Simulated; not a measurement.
# W2Se4 sheet: levels of theory

The task, for W2Se4 sheet: compare levels of theory; the runs are relaxing the atoms and single point.

Method: DFT PBE+D3(BJ), scalar-relativistic, plane waves, PAW, and further levels as typed in the inputs.

### Step 1. The starting structure

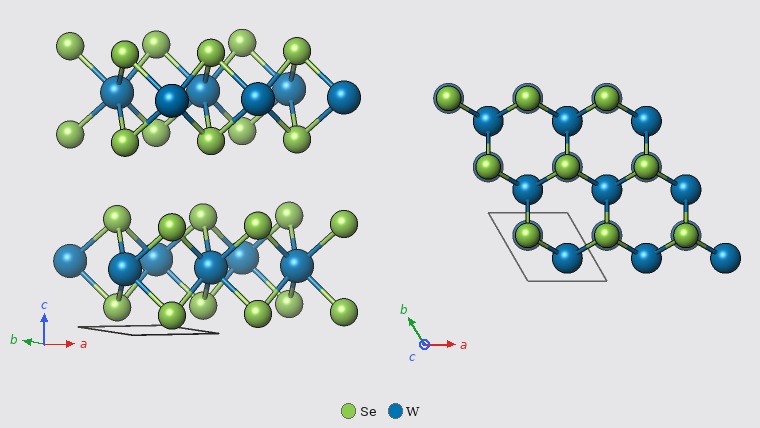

Start, viewed from the side (left, normal up) and from above (right); selenium green, tungsten blue. 3×3×1 cells are drawn.

Structure file:

```xyz
6
Lattice="3.2820 0.0000 0.0000 -1.6410 2.8423 0.0000 0.0000 0.0000 27.8300" Properties=species:S:1:pos:R:3 pbc="T T T"
Se    1.6410    0.9474    9.0000
W     0.0000    1.8949   10.6750
Se    1.6410    0.9474   12.3500
Se    0.0000    1.8949   15.4800
W     1.6410    0.9474   17.1550
Se    0.0000    1.8949   18.8300
```

### Step 2. Relaxing the atoms: W2Se4 sheet, no spin

input.yaml

```yaml
crystal:
  lattice:
    - [3.282, 0.0, 0.0]
    - [-1.641, 2.8422953752, 0.0]
    - [0.0, 0.0, 27.83]
  atoms:
    - { symbol: Se, position: [0.6666666667, 0.3333333333, 0.323392023] }
    - { symbol: W, position: [0.3333333333, 0.6666666667, 0.3835788717] }
    - { symbol: Se, position: [0.6666666667, 0.3333333333, 0.4437657204] }
    - { symbol: Se, position: [0.3333333333, 0.6666666667, 0.5562342796] }
    - { symbol: W, position: [0.6666666667, 0.3333333333, 0.6164211283] }
    - { symbol: Se, position: [0.3333333333, 0.6666666667, 0.676607977] }
  periodic: [true, true, false]
scf:
  occupations: { method: gaussian, width: 0.02 }
  n_extra_bands: 6
output:
  forces: true
  stress: false
  write_density: true
  write_potential: true
  elf: true
  volumetric_format: npy
kpoints:
  mp_grid: { grid: [9, 9, 1] }
hamiltonian:
  xc: pbe
  dispersion: d3bj
relax:
  f_tol: 0.008
  max_steps: 100
```

The run is started by

```sh
$ dft run input.yaml --threads 8 --pin off --max-ram 24576MiB --backend cpu --events-out ev --progress --plain --runs-dir out
```

Output, cut to the lines that bear on the results:

```text
Warning: crystal.periodic: the lattice vector that does not repeat stood 0.000° off the slab's normal, 27.830 Å along it as the deck builds it. The run solves the slab on a vector along the normal, 43.460 Å long, with every atom where it was (on the deck's vector they left 18.00 Å outside [...]
Warning: RAYON_NUM_THREADS=8 ignored (pool sized by the plan → 8); use --threads N
[...]
scf.n_extra_bands = 6 over 46 filled bands (N_el = 92.0): the run solves 52 bands
[...]
Pseudopotentials: kind: paw
Pseudopotential: Se, paw, valence charge 16, recommended cutoff 420 eV (normal), Se.paw
Pseudopotential: W, paw, valence charge 14, recommended cutoff 420 eV (normal), W.paw
Functional definition: PBE
[...]
Crystal: 6 atoms, lattice volume = 405.413 Å³
Basis set: ecut = 420 eV, 8077 PW (Γ), exchange–correlation on 48×48×600 points (8 copies of the dense FFT grid, shifted against one another)
Bands: 52, of which v1, the nominal top of the filled ones, is band 46 counted from 1 (45 counted from 0)
Symmetry: 12 space group operations
Space group: P-3m1 (ITA 164), of the structure as read, at distance tolerance 7.4e-5 Å
k-points: 12 of 81
[...]
SCF iter   1: F=—  HF=-42651.638315 eV  |F-HF|=—  |Δ(HF+E_count)|=         —  Δρ=2.60e-3  dr2=5.67e-2  ethr=1.77e-3  ⟨swp⟩=11.7  Hψ=3259  notcnv=0
[...]
relax step   1: F+E_penalty+E_count = -42651.64571104 eV  Δ(F+E_penalty+E_count) = +0.000e0 eV  max|allowed force component| = 2.074e-1 eV/Å  Δτ_max = 0.0000 Å  (7 SCF iters, dr2 threshold 1.60e-6 eV, accepted)
[...]
relax step   3: F+E_penalty+E_count = -42651.65134634 eV  Δ(F+E_penalty+E_count) = -5.635e-3 eV  max|allowed force component| = 3.213e-2 eV/Å  Δτ_max = 0.0419 Å  (9 SCF iters, dr2 threshold 1.00e-7 eV, accepted)
[...]
relax step   4: F+E_penalty+E_count = -42651.65148005 eV  Δ(F+E_penalty+E_count) = -1.337e-4 eV  max|allowed force component| = 6.713e-4 eV/Å  Δτ_max = 0.0049 Å  (7 SCF iters, accepted)
NSCF: frozen V_eff on 12 k-points
[...]
SCF converged after 7 iterations
Free energy (F): -42651.651480 eV
[...]
E sigma→0 (E₀):  -42651.651480 eV
Fermi energy:    -4.236811 eV
[...]
--- Forces (eV/Å), atoms counted from 1 ---
  atom   1  Se     0.00000000    -0.00000000     0.00067128
  atom   2  W      0.00000000     0.00000000     0.00055147
  atom   3  Se     0.00000000    -0.00000000    -0.00015869
  atom   4  Se     0.00000000     0.00000000     0.00015869
  atom   5  W     -0.00000000    -0.00000000    -0.00055147
  atom   6  Se    -0.00000000     0.00000000    -0.00067128
[...]
--- Band table (eV; the first three rows and the last of 12) ---
[...]
--- Relaxed structure (4 steps of the walk, 3 accepted, 0 SCFs on fresh bases) ---
  F+E_penalty+E_count = -42651.65148005 eV   max|allowed force component| = 6.713e-4 eV/Å
  cell:  # Å, volume = 405.4128 Å³
    - [3.2819999999881486, 0.0, 0.0]
    - [-1.6409999999940743, 2.8422953752102638, 0.0]
    - [0.0, 0.0, 43.459999999640004]
  atoms:
    - { symbol: Se, position: [0.6666666666666667, 0.3333333333333335, 0.20771126116999808] }
    - { symbol: W, position: [0.3333333333333334, 0.666666666666667, 0.24648695839309076] }
    - { symbol: Se, position: [0.6666666666666667, 0.3333333333333335, 0.28524755757250286] }
    - { symbol: Se, position: [0.3333333333333334, 0.666666666666667, 0.35511139319212043] }
    - { symbol: W, position: [0.6666666666666667, 0.3333333333333335, 0.39387199237153253] }
    - { symbol: Se, position: [0.3333333333333334, 0.666666666666667, 0.432647689594625] }
```

Wall time 5.6 s (8 threads of Intel Xeon 6975P-C (Granite Rapids), shared host); peak memory 1.4 GiB.

Step by step:

```
step  E - E(step 1) (eV/cell)  largest force component (eV/Å)
   1                   0.0000                          0.2074
   2                   0.0345                          0.4702
   3                  -0.0056                          0.0321
   4                  -0.0058                          0.0007
```

Step 1 is the start. Step 2 was tried and not accepted.

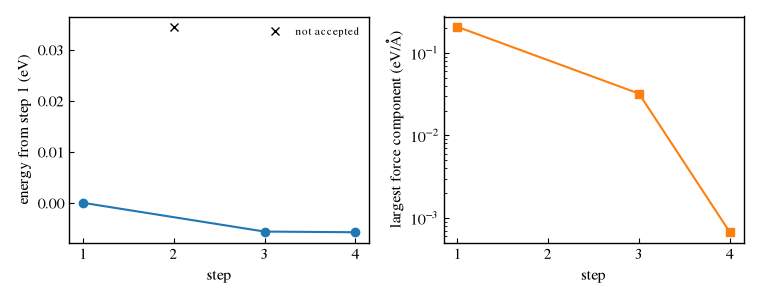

Energy and largest force along the relaxation.

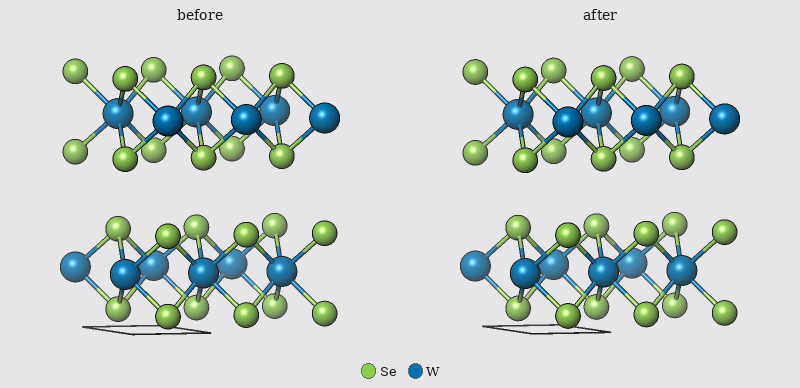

Before and after, at one scale. The change is too small to see at this scale.

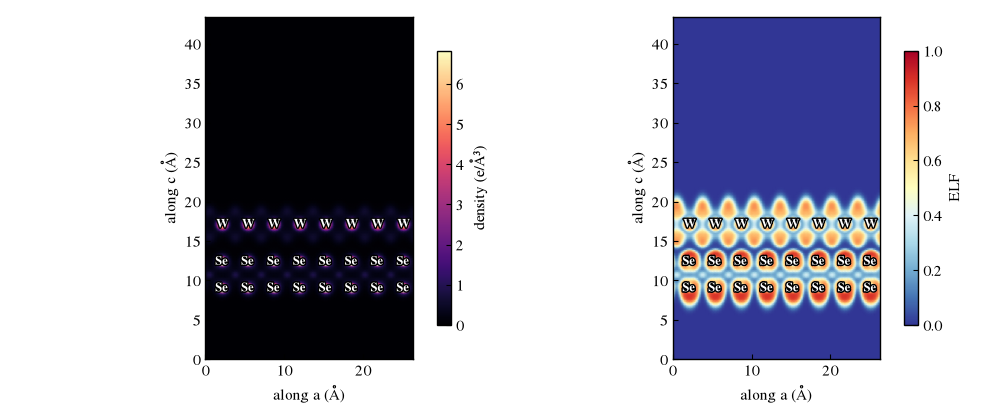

Density (left) and ELF (right) in a lattice plane of the grid's cell (edges 3.28 and 43.46 Å, at 0.333 of the third edge), which holds Se and W. Only atoms in the plane are labelled; the density scale stops at 6.83 e/Å³. Both are smooth fields of the valence electrons: close to the nuclei they are not physical.

The highest ELF values outside the cores: 0.90 beside Se, off the lines to its neighbours, 0.9 Å from Se; 0.80 on the Se–W line, 0.9 Å from Se; 0.51 between the atoms, 1.9 Å from W.

### Step 3. Single point: PBE

It takes the final geometry of step 2.

input.yaml

```yaml
crystal:
  lattice:
    - [3.282, 0.0, 0.0]
    - [-1.641, 2.8422953752, 0.0]
    - [0.0, 0.0, 43.4599999996]
  atoms:
    - { symbol: Se, position: [0.6666666667, 0.3333333333, 0.2077112612] }
    - { symbol: W, position: [0.3333333333, 0.6666666667, 0.2464869584] }
    - { symbol: Se, position: [0.6666666667, 0.3333333333, 0.2852475576] }
    - { symbol: Se, position: [0.3333333333, 0.6666666667, 0.3551113932] }
    - { symbol: W, position: [0.6666666667, 0.3333333333, 0.3938719924] }
    - { symbol: Se, position: [0.3333333333, 0.6666666667, 0.4326476896] }
  periodic: [true, true, false]
scf:
  occupations: { method: gaussian, width: 0.01 }
  n_extra_bands: 8
output:
  eigenvalues: true
  eigenstates:
    kpoints: [[0.0, 0.0, 0.0], [0.333333, 0.333333, 0.0]]
    top_band: c4
    e_range: [-2.5, 2]
kpoints:
  mp_grid: { grid: [9, 9, 1] }
hamiltonian:
  xc: pbe
```

The run is started by

```sh
$ dft run input.yaml --threads 8 --pin off --max-ram 24576MiB --backend cpu --events-out ev --progress --plain --runs-dir out
```

Output, cut to the lines that bear on the results:

```text
Warning: RAYON_NUM_THREADS=8 ignored (pool sized by the plan → 8); use --threads N
scf.n_extra_bands = 8 over 46 filled bands (N_el = 92.0): the run solves 54 bands
[...]
[... 4 set-up lines as earlier in the session ...]
[...]
Crystal: 6 atoms, lattice volume = 405.413 Å³
Basis set: ecut = 420 eV, 8077 PW (Γ)
Bands: 54, of which v1, the nominal top of the filled ones, is band 46 counted from 1 (45 counted from 0)
[... 2 set-up lines as earlier in the session ...]
k-points: 12 of 81
[...]
SCF iter   1: F=—  HF=-42649.227169 eV  |F-HF|=—  |Δ(HF+E_count)|=         —  Δρ=2.60e-3  dr2=5.62e-2  ethr=1.77e-3  ⟨swp⟩=12.3  Hψ=3447  notcnv=0
[...]
SCF iter   8: F=-42649.231867 eV  HF=-42649.231867 eV  |F-HF|=2.78e-8  |Δ(HF+E_count)|=   1.90e-7  Δρ=2.09e-6  dr2=3.06e-8  ethr=1.09e-10  ⟨swp⟩=12.8  Hψ=2492  notcnv=0
[...]
NSCF: frozen V_eff on 2 k-points
SCF converged after 8 iterations
Free energy (F): -42649.231867 eV
[...]
E sigma→0 (E₀):  -42649.231867 eV
Fermi energy:    -4.237028 eV
[...]
--- Band table (eV; the first three rows and the last of 12) ---
[...]
```

It took 1.7 s on 8 threads of Intel Xeon 6975P-C (Granite Rapids), shared host; peak memory 1.3 GiB.

### Step 4. Single point: PBE with spin-orbit coupling

It takes the final geometry of step 2.

input.yaml: that of step 3 with these lines changed.

```diff
@@ -26 +26,5 @@
   xc: pbe
+  pseudopotentials: { kind: paw_fr }
+magnetization:
+  noncollinear: true
+  spin_orbit: true
```

The run is started by

```sh
$ dft run input.yaml --threads 8 --pin off --max-ram 24576MiB --backend cpu --events-out ev --progress --plain --runs-dir out
```

Output, cut to the lines that bear on the results:

```text
Warning: RAYON_NUM_THREADS=8 ignored (pool sized by the plan → 8); use --threads N
scf.n_extra_bands = 8 over 92 filled bands (N_el = 92.0): the run solves 100 bands
[...]
Pseudopotentials: kind: paw_fr
Pseudopotential: Se, paw_fr, valence charge 16, recommended cutoff 420 eV (normal), Se.paw#standard-fr
Pseudopotential: W, paw_fr, valence charge 14, recommended cutoff 420 eV (normal), W.paw#standard-fr
[... 1 set-up line as earlier in the session ...]
[...]
non-collinear run that drives no moment, with spin-orbit: no starting moment large enough to seed its density (crystal.atoms[].spin), no starting occupations that ask for one, no magnetisation constraint and no magnetic field, so the semilocal B_xc is pinned to zero
Crystal: 6 atoms, lattice volume = 405.413 Å³
Basis set: ecut = 420 eV, 8077 PW (Γ)
Bands: 100, of which v1, the nominal top of the filled ones, is band 92 counted from 1 (91 counted from 0)
[...]
SCF iter  10: F=-42699.089239 eV  HF=-42699.089239 eV  |F-HF|=5.39e-8  |Δ(HF+E_count)|=   1.28e-7  Δρ=2.56e-6  dr2=7.18e-8  dr2_m=0.00e0 (ungated)  ethr=1.09e-10  |M|=0.00e0 ∫|m|=0.00e0 μB  |m|>n=0.0e0 m-floor=0.0e0 τ_xc=0.0e0  ⟨swp⟩=10.9  Hψ=3427  notcnv=0
[...]
NSCF: frozen V_eff on 2 k-points
SCF converged after 10 iterations
Magnetization: |M| = 0.0000 μB,  M = (+0.0000, +0.0000, +0.0000) μB
Absolute magnetization: 0.0000 μB (∫|m|)
  site 0: m = (+0.0000, +0.0000, +0.0000) μB, |m| = 0.0000 μB  (R = 1.05 Å)
  site 1: m = (+0.0000, +0.0000, +0.0000) μB, |m| = 0.0000 μB  (R = 1.05 Å)
  site 2: m = (+0.0000, +0.0000, +0.0000) μB, |m| = 0.0000 μB  (R = 1.05 Å)
  site 3: m = (+0.0000, +0.0000, +0.0000) μB, |m| = 0.0000 μB  (R = 1.05 Å)
  site 4: m = (+0.0000, +0.0000, +0.0000) μB, |m| = 0.0000 μB  (R = 1.05 Å)
  site 5: m = (+0.0000, +0.0000, +0.0000) μB, |m| = 0.0000 μB  (R = 1.05 Å)
Free energy (F): -42699.089239 eV
[...]
E sigma→0 (E₀):  -42699.089239 eV
Fermi energy:    -4.192269 eV
[...]
--- Band table (eV; the first three rows and the last of 12) ---
[...]
```

Run time: 13 s. Hardware: 8 threads of Intel Xeon 6975P-C (Granite Rapids), shared host; peak memory 4.3 GiB.

### Step 5. Single point: LDA with spin-orbit coupling

It takes the final geometry of step 2.

input.yaml: that of step 4 with these lines changed.

```diff
@@ -22,2 +22,6 @@
     e_range: [-2.5, 2]
+  write_density: true
+  write_potential: true
+  elf: true
+  volumetric_format: npy
 kpoints:
@@ -25,3 +29,3 @@
 hamiltonian:
-  xc: pbe
+  xc: lda
   pseudopotentials: { kind: paw_fr }
```

The run is started by

```sh
$ dft run input.yaml --threads 8 --pin off --max-ram 24576MiB --backend cpu --events-out ev --progress --plain --runs-dir out
```

Output, cut to the lines that bear on the results:

```text
[...]
NSCF: frozen V_eff on 2 k-points
WARN: The output density's exchange-correlation potential varies sharply where the density is thin. Do not read a vacuum level from v_tot or v_xc, or from such a field of the output density. On a cell that repeats whose density bears no net charge and no dipole along the vacuum's axis use [...]
SCF converged after 11 iterations
Magnetization: |M| = 0.0000 μB,  M = (+0.0000, +0.0000, +0.0000) μB
Absolute magnetization: 0.0000 μB (∫|m|)
  site 0: m = (+0.0000, +0.0000, +0.0000) μB, |m| = 0.0000 μB  (R = 1.05 Å)
  site 1: m = (+0.0000, +0.0000, +0.0000) μB, |m| = 0.0000 μB  (R = 1.05 Å)
  site 2: m = (+0.0000, +0.0000, +0.0000) μB, |m| = 0.0000 μB  (R = 1.05 Å)
  site 3: m = (+0.0000, +0.0000, +0.0000) μB, |m| = 0.0000 μB  (R = 1.05 Å)
  site 4: m = (+0.0000, +0.0000, +0.0000) μB, |m| = 0.0000 μB  (R = 1.05 Å)
  site 5: m = (+0.0000, +0.0000, +0.0000) μB, |m| = 0.0000 μB  (R = 1.05 Å)
Free energy (F): -41844.058378 eV
[...]
E sigma→0 (E₀):  -41844.058378 eV
Fermi energy:    -4.490811 eV
[...]
--- Band table (eV; the first three rows and the last of 12) ---
[...]
```

It took 16 s on 8 threads of Intel Xeon 6975P-C (Granite Rapids), shared host; peak memory 4.2 GiB.

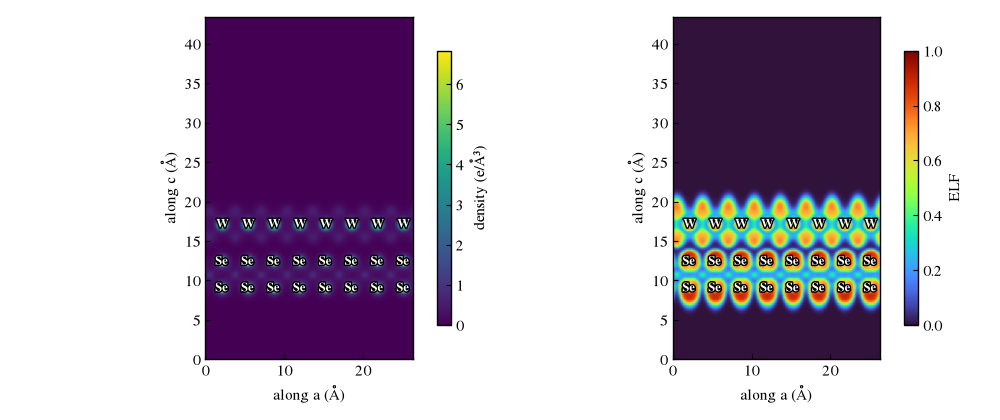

Density (left) and ELF (right) in a lattice plane of the grid's cell (edges 3.28 and 43.46 Å, at 0.333 of the third edge), which holds Se and W. Only atoms in the plane are labelled; the density scale stops at 6.83 e/Å³. Both are smooth fields of the valence electrons: close to the nuclei they are not physical.

Maxima of ELF outside the ion cores: 0.89 beside Se, off the lines to its neighbours, 0.9 Å from Se; 0.80 on the Se–W line, 0.9 Å from Se; 0.49 between the atoms, 1.9 Å from W.

### Step 6. Single point: r2SCAN with spin-orbit coupling

It takes the final geometry of step 2.

input.yaml: that of step 5 with these lines changed.

```diff
@@ -22,6 +22,2 @@
     e_range: [-2.5, 2]
-  write_density: true
-  write_potential: true
-  elf: true
-  volumetric_format: npy
 kpoints:
@@ -29,3 +25,3 @@
 hamiltonian:
-  xc: lda
+  xc: r2scan
   pseudopotentials: { kind: paw_fr }
```

The run is started by

```sh
$ dft run input.yaml --threads 8 --pin off --max-ram 24576MiB --backend cpu --events-out ev --progress --plain --runs-dir out
```

Output, cut to the lines that bear on the results:

```text
Warning: RAYON_NUM_THREADS=8 ignored (pool sized by the plan → 8); use --threads N
scf.n_extra_bands = 8 over 92 filled bands (N_el = 92.0): the run solves 100 bands
[...]
[... 1 set-up line as earlier in the session ...]
Pseudopotential: Se, paw_fr, valence charge 16, recommended cutoff 500 eV (meta_gga), Se.paw#standard-fr
Pseudopotential: W, paw_fr, valence charge 14, recommended cutoff 500 eV (meta_gga), W.paw#standard-fr
Functional definition: r2SCAN
[...]
non-collinear run that drives no moment, with spin-orbit: no starting moment large enough to seed its density (crystal.atoms[].spin), no starting occupations that ask for one, no magnetisation constraint and no magnetic field, so the semilocal B_xc is pinned to zero
Crystal: 6 atoms, lattice volume = 405.413 Å³
Basis set: ecut = 500 eV, 10089 PW (Γ), exchange–correlation on 96×96×1280 points (64 copies of the dense FFT grid, shifted against one another)
[...]
NSCF: frozen V_eff on 2 k-points
SCF converged after 11 iterations
Magnetization: |M| = 0.0000 μB,  M = (+0.0000, +0.0000, +0.0000) μB
Absolute magnetization: 0.0000 μB (∫|m|)
  site 0: m = (+0.0000, +0.0000, +0.0000) μB, |m| = 0.0000 μB  (R = 1.05 Å)
  site 1: m = (+0.0000, +0.0000, +0.0000) μB, |m| = 0.0000 μB  (R = 1.05 Å)
  site 2: m = (+0.0000, +0.0000, +0.0000) μB, |m| = 0.0000 μB  (R = 1.05 Å)
  site 3: m = (+0.0000, +0.0000, +0.0000) μB, |m| = 0.0000 μB  (R = 1.05 Å)
  site 4: m = (+0.0000, +0.0000, +0.0000) μB, |m| = 0.0000 μB  (R = 1.05 Å)
  site 5: m = (+0.0000, +0.0000, +0.0000) μB, |m| = 0.0000 μB  (R = 1.05 Å)
Free energy (F): -42649.023773 eV
[...]
E sigma→0 (E₀):  -42649.023773 eV
Fermi energy:    -4.326600 eV
[...]
--- Band table (eV; the first three rows and the last of 12) ---
[...]
  the weakly bound empty levels are not read free of the cell's end (spinor_tau)
```

Wall time 25 s (8 threads of Intel Xeon 6975P-C (Granite Rapids), shared host); peak memory 6.2 GiB.

### Step 7. Summary of results

```
step                            level  energy (eV)  gap on the mesh (eV)   time
   2                       PBE+D3(BJ)   -42651.651                  1.38  5.6 s
   3                              PBE   -42649.232                  1.38  1.7 s
   4     PBE with spin-orbit coupling   -42699.089                  1.26   13 s
   5     LDA with spin-orbit coupling   -41844.058                  1.23   16 s
   6  r2SCAN with spin-orbit coupling   -42649.024                  1.40   25 s
```

Totals of different systems or levels have different zeros; only balanced differences at one level mean anything.

In words: The gap on the mesh runs from 1.23 eV with LDA with spin-orbit coupling to 1.40 eV with r2SCAN with spin-orbit coupling.
